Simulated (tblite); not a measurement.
# Geometry relaxation, with input and output: C7H10OSSi

- system: C7H10OSSi
- method: GFN2-xTB geometry optimisation, gas phase (tblite 0.8.0)

It belongs to a series of runs on one base structure; here: constitutional isomer.

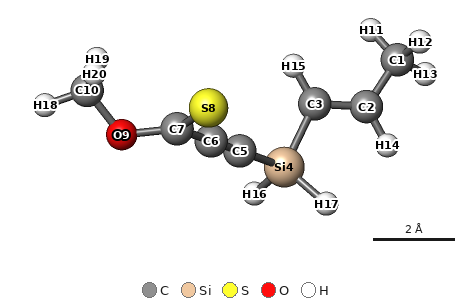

*The input geometry (ball-and-stick view, seen at a tilt; atoms are numbered from 1 in the order of the input).*

Bond lengths as drawn: C–C 1.21 to 1.47 Å, C–H 1.09 to 1.13 Å, C–O 1.39 to 1.42 Å, C–S 1.64 Å, C–Si 1.82 to 1.84 Å and H–Si 1.46 to 1.47 Å.

Key numbers

| quantity | value |
| --- | --- |
| outcome | converged |
| total energy | −789.5834 eV |
| hardware | 1 CPU thread, shared host |
| wall time | 1.2 s |
| peak memory | 0.18 GiB |

Input
```
{"job": {"kind": "relax", "xc": "GFN2-xTB", "basis": "xTB"}, "charge": 0, "multiplicity": 1}
C     -2.952500     2.703100    -2.066200
C     -2.519300     1.297000    -1.964900
C     -1.829500     0.809300    -0.911600
Si    -1.385700    -0.971200    -0.998800
C      0.276500    -1.134600    -0.264600
C      1.386600    -1.251400     0.190500
C      2.738000    -1.388700     0.728100
S      3.922900    -0.665400    -0.148100
O      2.991600    -2.087900     1.902600
C      3.572100    -1.448400     3.024200
H     -3.163000     3.132200    -1.053700
H     -2.219300     3.299800    -2.622500
H     -3.958500     2.708100    -2.576900
H     -2.767400     0.629000    -2.799000
H     -1.577000     1.456100    -0.071700
H     -2.355800    -1.820700    -0.284600
H     -1.365400    -1.393600    -2.397200
H      3.675800    -2.211200     3.838500
H      2.927500    -0.592400     3.325600
H      4.597300    -1.058500     2.737700
```

The first line tells a small driver script what to run in tblite; the rest is the geometry in Å.

Launched with:
```bash
OMP_NUM_THREADS=1 python <driver script> task.json out
```

Log
```
step      E/eV     max force
  0    -788.72356    2.669
  1    -788.90276    2.890
  2    -788.99184    1.940
  3    -789.06031    0.961
  4    -789.10804    0.486
  5    -789.13436    0.307
  6    -789.15744    0.353
  7    -789.17949    0.398
  8    -789.20933    0.469
  9    -789.24047    0.436
 10    -789.27338    0.426
 11    -789.30274    0.438
 12    -789.32587    0.361
 13    -789.34293    0.285
 14    -789.35507    0.220
 15    -789.36293    0.224
 16    -789.36902    0.195
 17    -789.37559    0.244
 18    -789.38483    0.261
 19    -789.39781    0.303
 20    -789.41227    0.276
 21    -789.42448    0.248
 22    -789.43441    0.233
 23    -789.44482    0.246
 24    -789.45682    0.279
 25    -789.46703    0.222
 26    -789.47316    0.298
 27    -789.47897    0.176
 28    -789.48373    0.193
 29    -789.49205    0.187
 30    -789.49575    0.301
 31    -789.50098    0.167
 32    -789.50674    0.161
 33    -789.51014    0.147
 34    -789.51299    0.118
 35    -789.51497    0.096
 36    -789.51677    0.095
 37    -789.51873    0.136
 38    -789.52066    0.147
 39    -789.52228    0.112
 40    -789.52398    0.113
 41    -789.52608    0.156
 42    -789.52811    0.164
 43    -789.52968    0.129
 44    -789.53091    0.094
 45    -789.53243    0.114
 46    -789.53448    0.203
 47    -789.53674    0.195
 48    -789.53838    0.097
 49    -789.53960    0.072
 50    -789.54083    0.107
 51    -789.54196    0.097
 52    -789.54272    0.053
 53    -789.54319    0.050
 54    -789.54364    0.069
 55    -789.54426    0.085
 56    -789.54503    0.078
 57    -789.54573    0.056
 58    -789.54626    0.050
 59    -789.54681    0.059
 60    -789.54754    0.064
 61    -789.54846    0.069
 62    -789.54931    0.060
 63    -789.55002    0.060
 64    -789.55080    0.062
 65    -789.55201    0.079
 66    -789.55375    0.100
 67    -789.55564    0.116
 68    -789.55714    0.112
 69    -789.55826    0.084
 70    -789.55910    0.067
 71    -789.55987    0.056
 72    -789.56045    0.077
 73    -789.56099    0.072
 74    -789.56152    0.064
 75    -789.56236    0.073
 76    -789.56305    0.062
 77    -789.56358    0.056
 78    -789.56405    0.068
 79    -789.56474    0.073
 80    -789.56567    0.078
 81    -789.56662    0.079
 82    -789.56740    0.086
 83    -789.56836    0.074
 84    -789.56976    0.082
 85    -789.57121    0.094
 86    -789.57274    0.081
 87    -789.57362    0.075
 88    -789.57426    0.067
 89    -789.57499    0.080
 90    -789.57587    0.090
 91    -789.57710    0.078
 92    -789.57785    0.053
 93    -789.57826    0.066
 94    -789.57864    0.051
 95    -789.57900    0.032
 96    -789.57922    0.035
 97    -789.57942    0.030
 98    -789.57960    0.038
 99    -789.57983    0.036
100    -789.58009    0.038
101    -789.58040    0.041
102    -789.58069    0.037
103    -789.58092    0.031
104    -789.58107    0.023
105    -789.58120    0.024
106    -789.58132    0.024
107    -789.58144    0.026
108    -789.58154    0.021
109    -789.58163    0.023
110    -789.58173    0.023
111    -789.58182    0.026
112    -789.58190    0.025
113    -789.58198    0.022
114    -789.58207    0.022
115    -789.58220    0.024
116    -789.58238    0.030
117    -789.58262    0.033
118    -789.58290    0.038
119    -789.58315    0.037
120    -789.58329    0.024
121    -789.58335    0.014
122    -789.58337    0.009
```

Trajectory as extended XYZ (Å, eV, eV/Å), 5 of the 123 frames kept, from step=0 to step=122
```
20
Properties=species:S:1:pos:R:3:forces:R:3 step=0 energy=-788.72356
C    -2.9525    2.7031   -2.0662   -1.7120   0.4270   0.1820
C    -2.5193    1.2970   -1.9649    0.7630  -0.5270   0.9500
C    -1.8295    0.8093   -0.9116   -0.8130   0.8950  -0.9920
Si   -1.3857   -0.9712   -0.9988   -0.4650  -0.8350  -0.0400
C     0.2765   -1.1346   -0.2646    0.2260  -0.1410   0.0790
C     1.3866   -1.2514    0.1905    2.1370  -0.8210   1.3730
C     2.7380   -1.3887    0.7281   -0.5710   0.1740   0.2700
S     3.9229   -0.6654   -0.1481   -0.0550  -0.0690   0.2870
O     2.9916   -2.0879    1.9026   -1.2800   0.3310  -1.0050
C     3.5721   -1.4484    3.0242    0.9350   0.4270  -0.3420
H    -3.1630    3.1322   -1.0537    0.5940  -0.1780  -0.7970
H    -2.2193    3.2998   -2.6225   -0.3980  -0.0450   0.2000
H    -3.9585    2.7081   -2.5769    1.0540   0.2920   0.1290
H    -2.7674    0.6290   -2.7990    0.1390   0.4230   0.3430
H    -1.5770    1.4561   -0.0717   -0.1150  -0.1420  -0.2900
H    -2.3558   -1.8207   -0.2846    0.1270   0.0090   0.0930
H    -1.3654   -1.3936   -2.3972    0.1350  -0.0950  -0.1060
H     3.6758   -2.2112    3.8385   -0.2280   0.6800  -0.8350
H     2.9275   -0.5924    3.3256    0.4060  -0.5200   0.0770
H     4.5973   -1.0585    2.7377   -0.8770  -0.2840   0.4240
20
Properties=species:S:1:pos:R:3:forces:R:3 step=30 energy=-789.49575
C    -2.9760    2.7390   -2.0299   -0.0240   0.0870   0.0510
C    -2.5341    1.3180   -2.0408    0.0270   0.0160  -0.0880
C    -1.8927    0.7034   -1.0562   -0.0330   0.0390   0.0270
Si   -1.3818   -1.0985   -1.1087   -0.0710  -0.0250  -0.0260
C     0.3456   -1.2249   -0.4510    0.1800  -0.0270   0.2400
C     1.3679   -1.2878    0.2004   -0.1500   0.0220  -0.0760
C     2.5877   -1.2167    0.9035    0.0220   0.1140   0.0190
S     3.9162   -0.5719    0.1827   -0.0210   0.0040  -0.1030
O     2.5231   -1.6342    2.1634    0.0820  -0.0030   0.0180
C     3.6445   -1.4384    3.0059   -0.0640   0.0540   0.0260
H    -2.9574    3.1439   -1.0245    0.0280   0.0570   0.1440
H    -2.3091    3.3391   -2.6476    0.0260   0.0110  -0.0780
H    -3.9816    2.8476   -2.4305   -0.0290  -0.0650  -0.0380
H    -2.7400    0.7811   -2.9546   -0.0290  -0.0370  -0.1300
H    -1.6983    1.2636   -0.1498    0.0430   0.0090   0.0400
H    -2.2407   -1.8522   -0.1916   -0.0190  -0.1120   0.0620
H    -1.4380   -1.6457   -2.4619    0.0490  -0.0150  -0.0650
H     3.7279   -2.3134    3.6496   -0.0220   0.0350  -0.0240
H     3.4762   -0.5412    3.6111    0.0170  -0.0830  -0.0060
H     4.5556   -1.3000    2.4178   -0.0140  -0.0800   0.0060
20
Properties=species:S:1:pos:R:3:forces:R:3 step=61 energy=-789.54846
C    -2.9311    2.7450   -2.0273    0.0120  -0.0170  -0.0050
C    -2.5191    1.3145   -2.0887    0.0350  -0.0140  -0.0100
C    -1.9756    0.6402   -1.0842   -0.0140  -0.0260   0.0350
Si   -1.4286   -1.1546   -1.1240   -0.0040   0.0080  -0.0110
C     0.2172   -1.1628   -0.2643   -0.0340   0.0070  -0.0210
C     1.2660   -1.1081    0.3377    0.0520  -0.0250   0.0240
C     2.5218   -1.0488    0.9770   -0.0200  -0.0270   0.0160
S     3.8394   -0.5099    0.1580   -0.0230   0.0190   0.0090
O     2.5062   -1.4718    2.2364   -0.0030   0.0080  -0.0180
C     3.7031   -1.4715    2.9844    0.0530  -0.0320  -0.0070
H    -2.7652    3.1606   -1.0369    0.0060   0.0090   0.0230
H    -2.3574    3.3215   -2.7524   -0.0260   0.0370  -0.0160
H    -3.9852    2.8416   -2.2808   -0.0420   0.0360  -0.0290
H    -2.6817    0.8341   -3.0460    0.0190  -0.0160   0.0050
H    -1.8357    1.1600   -0.1421    0.0070   0.0350  -0.0100
H    -2.3417   -1.9848   -0.3264    0.0220  -0.0340  -0.0240
H    -1.2425   -1.6700   -2.4833   -0.0180   0.0100   0.0270
H     3.6666   -2.3439    3.6349    0.0140   0.0020   0.0070
H     3.7628   -0.5650    3.5883   -0.0210   0.0640   0.0170
H     4.5754   -1.5155    2.3270   -0.0130  -0.0440  -0.0130
20
Properties=species:S:1:pos:R:3:forces:R:3 step=92 energy=-789.57785
C    -2.9487    2.7493   -2.0640   -0.0140   0.0080  -0.0080
C    -2.4641    1.3388   -2.1122   -0.0160   0.0340   0.0040
C    -2.0063    0.6536   -1.0716   -0.0490   0.0170  -0.0130
Si   -1.4292   -1.1311   -1.1309   -0.0180  -0.0080   0.0030
C     0.1481   -1.1720   -0.1576   -0.0020  -0.0090  -0.0110
C     1.1764   -1.1527    0.4816    0.0070  -0.0060   0.0080
C     2.4315   -1.0535    1.1082    0.0320   0.0040  -0.0330
S     3.6380   -0.2335    0.3497    0.0100   0.0130   0.0130
O     2.5486   -1.6474    2.2888   -0.0100   0.0380   0.0040
C     3.7990   -1.5421    2.9334    0.0090  -0.0200   0.0190
H    -2.7585    3.1996   -1.0919   -0.0010  -0.0190  -0.0100
H    -2.4641    3.3484   -2.8351    0.0210  -0.0270   0.0230
H    -4.0221    2.7801   -2.2582    0.0070  -0.0110  -0.0020
H    -2.5167    0.8696   -3.0871   -0.0030   0.0070  -0.0070
H    -1.9726    1.1539   -0.1102    0.0120   0.0130   0.0110
H    -2.3708   -2.0381   -0.4610   -0.0070   0.0070  -0.0120
H    -1.1338   -1.5582   -2.5001   -0.0030  -0.0190  -0.0050
H     3.7239   -2.1230    3.8485   -0.0090  -0.0350   0.0120
H     4.0247   -0.4984    3.1670    0.0040   0.0250  -0.0150
H     4.5917   -1.9327    2.2899    0.0300  -0.0140   0.0200
20
Properties=species:S:1:pos:R:3:forces:R:3 step=122 energy=-789.58337
C    -2.9602    2.7458   -2.0626    0.0020  -0.0040  -0.0010
C    -2.4980    1.3289   -2.1071    0.0050  -0.0020  -0.0010
C    -2.0175    0.6523   -1.0713    0.0020   0.0000   0.0040
Si   -1.4264   -1.1293   -1.1189    0.0070   0.0060   0.0020
C     0.1865   -1.1462   -0.1989   -0.0040   0.0000   0.0030
C     1.2214   -1.1193    0.4298    0.0030  -0.0050  -0.0010
C     2.4699   -1.0262    1.0752   -0.0050   0.0050  -0.0030
S     3.6942   -0.1867    0.3710    0.0010  -0.0040   0.0010
O     2.5543   -1.6426    2.2484    0.0040   0.0050  -0.0050
C     3.7832   -1.5603    2.9375   -0.0020   0.0000  -0.0010
H    -2.8401    3.1674   -1.0673   -0.0040  -0.0020   0.0020
H    -2.3904    3.3463   -2.7716   -0.0010   0.0040  -0.0020
H    -4.0101    2.8089   -2.3495   -0.0010  -0.0020  -0.0030
H    -2.5742    0.8531   -3.0774    0.0000   0.0000  -0.0010
H    -1.9543    1.1658   -0.1176   -0.0050   0.0010   0.0040
H    -2.3421   -2.0251   -0.4002   -0.0020   0.0010  -0.0010
H    -1.1749   -1.5928   -2.4854   -0.0030   0.0000  -0.0030
H     3.6485   -2.1132    3.8640    0.0060  -0.0020   0.0010
H     4.0358   -0.5170    3.1467    0.0040   0.0000   0.0040
H     4.5893   -1.9987    2.3424   -0.0070  -0.0020   0.0010
```

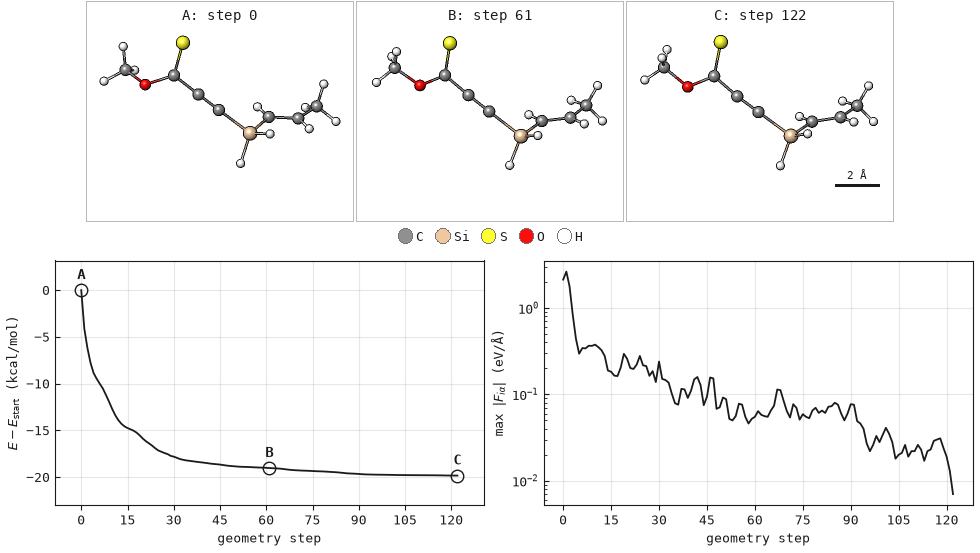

*Frames of the relaxation (ball-and-stick view, seen at a tilt) above the curves, on which the letters mark them (steps are counted from 0).*

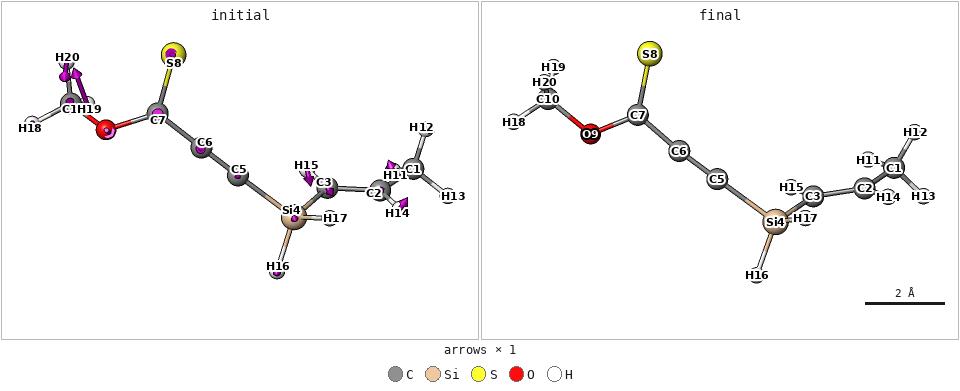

*Before (left) and after (right) the relaxation, at one scale (ball-and-stick view, seen at a tilt). The pink arrows give the displacements, at true length.*

The atom that moves furthest after the best rigid fit is H19 (1.15 Å). By element the largest moves are H 1.15 Å, S 0.71 Å, O 0.71 Å, C 0.56 Å, Si 0.19 Å. Among the contacts that change: C7–O9 1.390 → 1.328 Å, C6–C7 1.461 → 1.409 Å, C3–Si4 1.837 → 1.878 Å, C10–H20 1.134 → 1.094 Å. Among the angles that change: C2–C3–Si4 115.9° → 125.3°, Si4–C3–H15 123.8° → 116.9°, C6–C7–O9 121.8° → 115.5°. After 122 geometry steps the energy has fallen by 19.8 kcal/mol. The largest force component goes from 2.1 to 0.007 eV/Å. (Atoms are counted from 1 in the order of the input.)

Hardware: one thread of Arm Neoverse V1. The machine was shared with other jobs.
